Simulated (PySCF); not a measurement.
## Run report: H₃F₅, interaction-energy calculation

The run: interaction-energy calculation of H₃F₅, SMILES FF.F.F.F. Method and program: wB97M-D3(BJ)/def2-TZVPD interaction energy, counterpoise and uncorrected, gas phase (PySCF 2.14.0).

The geometry comes from this level: PBE0-D3(BJ)/def2-SVPD.

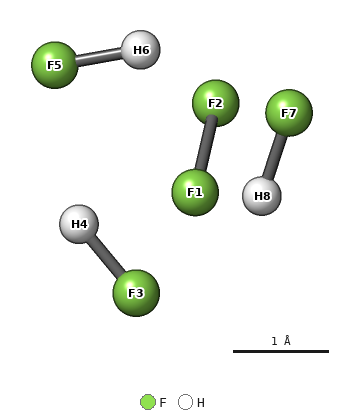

Figure 1. The structure as given in the input (ball-and-stick view, seen at an oblique angle; atoms are numbered from 1 in the order of the input). Bond lengths as drawn: F–F 1.38 Å and F–H 0.94 Å.

### Input file
```
{"job": {"kind": "inter", "xc": "wB97M-D3(BJ)", "basis": "def2-TZVPD", "pairs": false}, "charge": 0, "multiplicity": 1, "parts": [{"atoms": "0-1", "charge": 0, "multiplicity": 1}, {"atoms": "2-3", "charge": 0, "multiplicity": 1}, {"atoms": "4-5", "charge": 0, "multiplicity": 1}, {"atoms": "6-7", "charge": 0, "multiplicity": 1}]}
F      0.649131    -0.224457    -0.336109
F     -0.593312    -0.820851    -0.318911
F      2.606978     1.741145    -0.025934
H      2.063406     1.936306     0.719567
F      0.649829     2.673107     1.323495
H      0.384242     2.977201     0.472151
F      0.743927     3.057308    -1.202762
H      1.539693     2.563173    -1.107096
```

The first line tells a small driver script what to run in PySCF; the rest is the geometry in Å.

Run on 1 CPU thread, shared host.

Command:
```bash
OMP_NUM_THREADS=1 python <driver script> task.json out
```

### The program's output
```
part 1, own basis, geometry of the cluster
coarse grid: 10600 points
cycle   1  E = -199.6113166938  dE =  1.154e-02  |g| = 3.456e-01  |ddm| = 1.052e+00
cycle   2  E = -199.6264123381  dE = -1.510e-02  |g| = 1.647e-01  |ddm| = 1.841e-01
cycle   3  E = -199.6293690180  dE = -2.957e-03  |g| = 2.217e-02  |ddm| = 5.434e-02
cycle   4  E = -199.6294305593  dE = -6.154e-05  |g| = 8.597e-03  |ddm| = 1.161e-02
cycle   5  E = -199.6294414010  dE = -1.084e-05  |g| = 7.502e-04  |ddm| = 4.102e-03
cycle   6  E = -199.6294415393  dE = -1.383e-07  |g| = 3.049e-05  |ddm| = 6.348e-04
final grid: 23208 points
cycle   7  E = -199.6294213504  dE = -4.470e-09  |g| = 2.683e-05  |ddm| = 2.192e-04
cycle   8  E = -199.6294213505  dE = -1.285e-10  |g| = 1.358e-05  |ddm| = 3.024e-05
converged SCF energy = -199.6294213505

part 2, own basis, geometry of the cluster
coarse grid: 7776 points
cycle   1  E = -100.4672987667  dE = -1.115e-01  |g| = 4.674e-01  |ddm| = 6.128e-01
cycle   2  E = -100.4700461352  dE = -2.747e-03  |g| = 5.172e-01  |ddm| = 3.865e-01
[... 57 cycles left out ...]
cycle   1  E = -100.5051311163  dE = -9.856e-05  |g| = 1.909e-03  |ddm| = 1.529e-01
cycle   2  E = -100.5051326385  dE = -1.522e-06  |g| = 3.328e-04  |ddm| = 2.108e-02
cycle   3  E = -100.5051326841  dE = -4.561e-08  |g| = 2.052e-04  |ddm| = 3.897e-03
cycle   4  E = -100.5051326896  dE = -5.481e-09  |g| = 2.385e-05  |ddm| = 1.687e-04
cycle   5  E = -100.5051326897  dE = -1.374e-10  |g| = 1.923e-06  |ddm| = 1.088e-04
converged SCF energy = -100.5051326897

part 4 in the basis of the cluster
final grid: 74136 points
cycle   1  E = -100.5051527900  dE = -9.596e-05  |g| = 1.879e-03  |ddm| = 1.404e-01
cycle   2  E = -100.5051542635  dE = -1.473e-06  |g| = 3.280e-04  |ddm| = 1.911e-02
cycle   3  E = -100.5051543077  dE = -4.421e-08  |g| = 2.020e-04  |ddm| = 3.544e-03
cycle   4  E = -100.5051543130  dE = -5.310e-09  |g| = 2.357e-05  |ddm| = 1.574e-04
cycle   5  E = -100.5051543131  dE = -1.335e-10  |g| = 1.968e-06  |ddm| = 1.010e-04
converged SCF energy = -100.5051543131

Interaction energy (kcal/mol)
  counterpoise      -16.399
  uncorrected       -16.627
  dispersion part    -1.977
  deformation         0.685
  binding           -15.714

Decomposition of the uncorrected value (kcal/mol)
  electrostatic     -30.471
  Pauli              33.504
  orbital           -17.683
  dispersion         -1.977

Charge of each part in the cluster: 0.002 -0.003 0.001 0.000
```

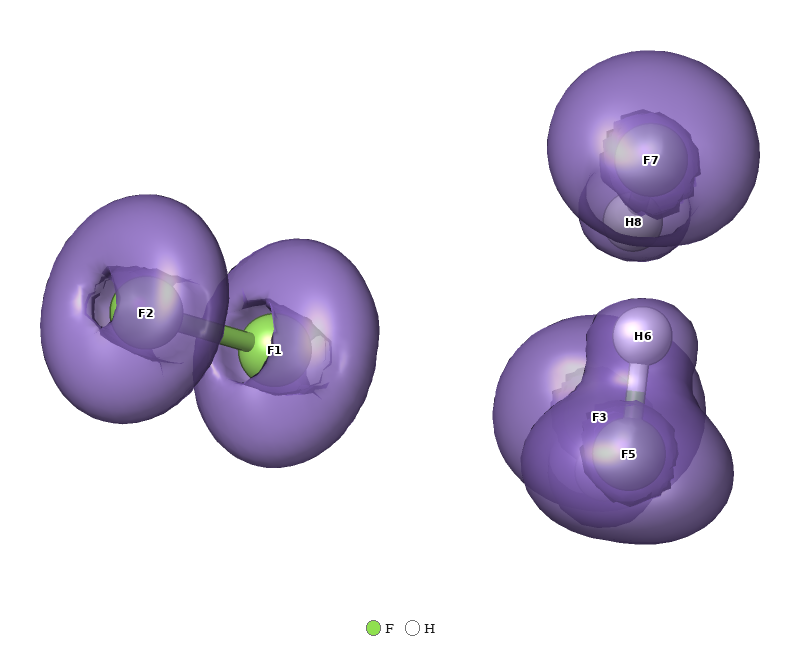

Figure 2. Isosurface of the ELF at 0.75 (purple), seen from the side. Core shells and regions of very low density are left out. Values along the shortest contacts: F5···H4 (1.70 Å): the ELF is only about 0.10 between them (by its geometry a hydrogen bond between the two molecules, with no shared pair). F–F (1.38 Å): the ELF peaks at about 0.65 between the atoms.

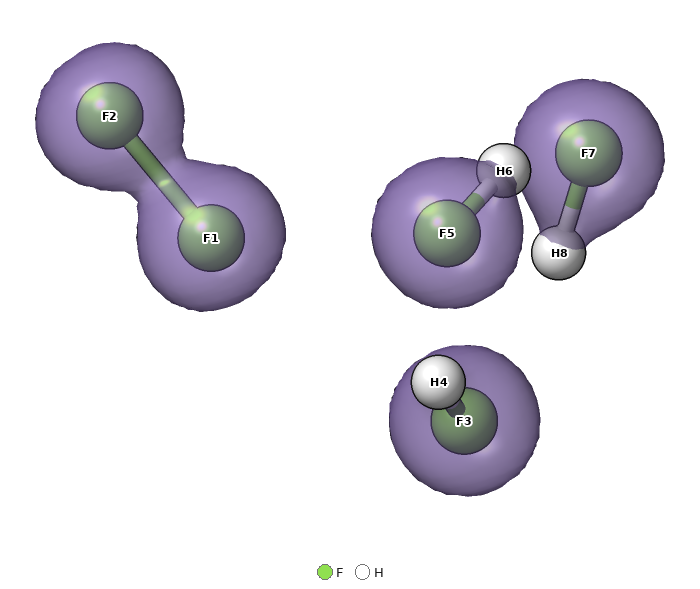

Figure 3. Isosurface of the total electron density at 1.5 e/Å³ (purple), seen at a tilt. At this value the surface falls into four separate pieces. It is pinched off along the F···H (1.70 Å) contacts. On the grid the lowest density along these lines, outside the cores, is 0.25 e/Å³ (F···H, 1.70 Å), 2.1 e/Å³ (F–F, 1.38 Å) and 2.2 e/Å³ (F–H, 0.94 Å).

### Results in brief

```json
{"quantity": "outcome", "value": "converged"}
{"quantity": "total energy", "value": "−501.172053 hartree"}
{"quantity": "interaction energy, counterpoise-corrected", "value": "−16.40 kcal/mol"}
{"quantity": "HOMO", "value": "−14.43 eV"}
{"quantity": "LUMO", "value": "−0.93 eV"}
{"quantity": "dipole moment", "value": "0.06 D"}
{"quantity": "wall time", "value": "45 s"}
{"quantity": "peak memory", "value": "0.66 GiB"}
```

Hardware used: one thread of Arm Neoverse V2. The machine was shared with other jobs.
